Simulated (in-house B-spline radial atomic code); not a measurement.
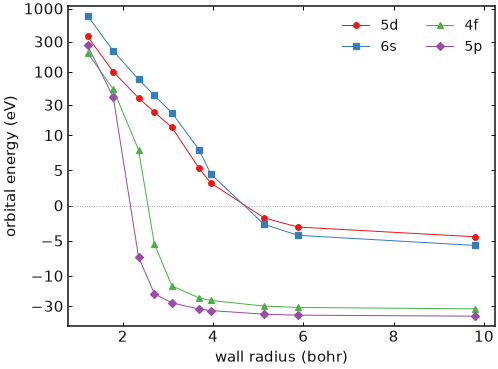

The neutral tungsten atom in the configuration [Xe] 4f14 5d4 6s2. It is put inside a hard spherical wall of varying radius. All numbers are computed, not measured: scalar-relativistic (spin-free one-electron X2C) PBE, spherical fractional occupations, Fermi nucleus, hard spherical wall, basis-set limit (an in-house B-spline radial code). The runs are spin-unpolarised. The plot shows the outer orbital energies, on a scale that is linear within ±10 eV and logarithmic beyond.

Q: How do the levels move, and do any cross?

A: The levels rise as the wall closes in: 5d goes from −4.44 eV at 9.81 bohr to 363.4 eV at 1.22 bohr and passes zero between 5.13 and 3.95 bohr. On compression 5d drops below 6s between 5.13 and 3.95 bohr and 4f drops below 5p between 1.79 and 1.22 bohr; in each crossing pair the level of higher l rises less. The fastest to rise is 6s (by 778.0 eV), the slowest 4f (by 232.7 eV): the wall presses hardest on the most extended orbitals.

Time and hardware: 10 timed runs behind this took 0.07 to 0.13 s of wall time each (median 0.09 s), on one thread (processor not recorded).
